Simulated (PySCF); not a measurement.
## Electronic structure of C$_{12}$H$_{14}$I$_{2}$Mo (Mo(C5H4Me)2I2) in real space

Input file:

```
{"job": {"kind": "uv", "xc": "PBE0", "basis": "def2-SVPD", "ip": false, "nstates": 10}, "charge": 0, "multiplicity": 1}
Mo    -0.042074     0.001749     0.003152
C      0.312564     0.053178     2.332941
C      1.552155     0.373686     3.093571
C     -0.741273     0.947526     1.938909
C     -1.789975     0.150305     1.407236
C     -1.390869    -1.226024     1.445177
C     -0.116972    -1.271140     2.031618
H      2.414993    -0.163493     2.672650
H      1.421181     0.055231     4.140969
H      1.772916     1.446693     3.072472
H     -0.750446     2.024669     2.091025
H     -2.753819     0.525750     1.071508
H     -1.966712    -2.084821     1.105474
H      0.469408    -2.169838     2.202576
C      0.229702    -0.050733    -2.339772
C      1.448016    -0.334077    -3.147944
C     -0.779863    -0.974841    -1.901723
C     -1.832704    -0.206712    -1.335275
C     -1.478001     1.181112    -1.394409
C     -0.228993     1.261026    -2.029113
H      2.306618     0.239287    -2.768116
H      1.261352    -0.031850    -4.191786
H      1.709192    -1.397961    -3.127253
H     -0.759468    -2.053007    -2.045016
H     -2.771524    -0.609788    -0.962825
H     -2.067303     2.024828    -1.040282
H      0.324720     2.175509    -2.224223
I      2.034293     1.913218     0.093141
I      2.093346    -1.841654    -0.164133
```

Launched as:

```sh
OMP_NUM_THREADS=2 python probes_run.py task.json out
```

Geometry: PBE0-D3(BJ)/def2-SVP; core potentials replace the inner electrons of Mo and I.

Computed with PBE0/def2-SVPD, SCF density, gas phase, scalar-relativistic core potentials on the heavy atoms in PySCF 2.14.0.

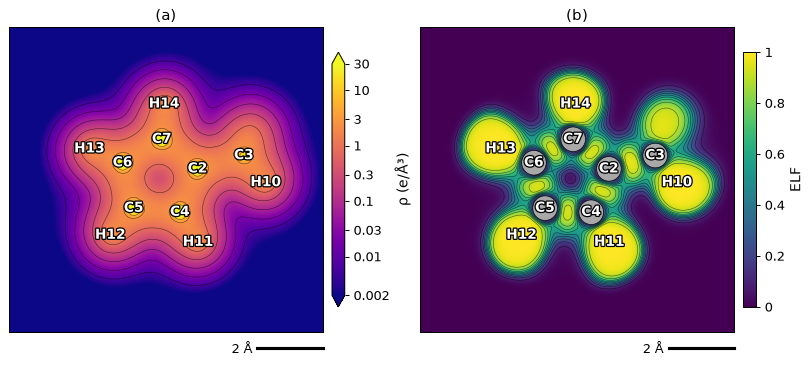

Figure 1. (a) electron density; (b) electron localisation function on the plane of atoms C4, C5 and C6. Grey discs cover the atomic cores in the ELF map.

> What does the map show?

Atoms in the plane: C and H. C–C (1.40 Å): the density is about 2 e/Å³ at the midpoint; the ELF peaks at about 0.95 between the atoms (localised, covalent bonding). C–H (1.09 Å): ρ is about 2 e/Å³ halfway; the ELF climbs to about 1 towards the hydrogen, as it does in any bond to H: an ordinary covalent bond to hydrogen. C–C (1.49 Å): ρ is about 1.7 e/Å³ halfway; the ELF peaks at about 0.95 between the atoms, as expected for a shared electron pair.

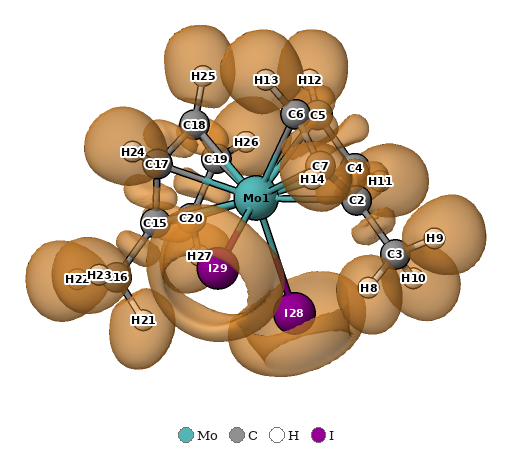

Figure 2. Isosurface of the electron localisation function at 0.8 (orange), seen at a tilt. Core shells and regions of very low density are left out.

> Where are the electrons localised?

The ELF exceeds this value in twelve regions between bonded C–C atoms (shared pairs), 14 regions around hydrogen nuclei and two rings or bowls of non-bonding electrons around I. Along the contacts the grid gives the following. C–Mo (2.25 Å): the ELF peaks at about 0.70 in the valence shell of C, 0.7 Å from its nucleus, and is about 0.30 at the midpoint.

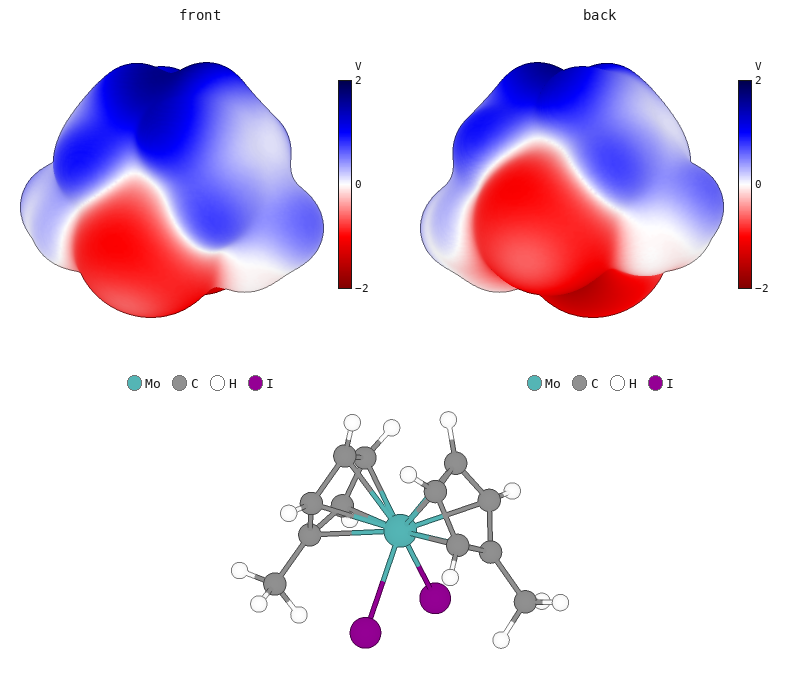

Figure 3. The electrostatic potential painted on the density surface at 0.001 e/bohr³, seen from the front and from behind; red is negative and blue positive. The bare structure is drawn below in the same view.

> Where is the surface potential most negative and most positive?

The most negative region (about −1.6 V) lies over I28 and I29, the most positive (about +1.6 V) over H12 and H25.

The TDDFT PBE0/def2-SVPD run behind this (29 atoms in its input) took 2.8 min (wall time) on 2 threads of AMD EPYC 9R45, with a peak memory of 4.1 GiB. The host was shared with other jobs.
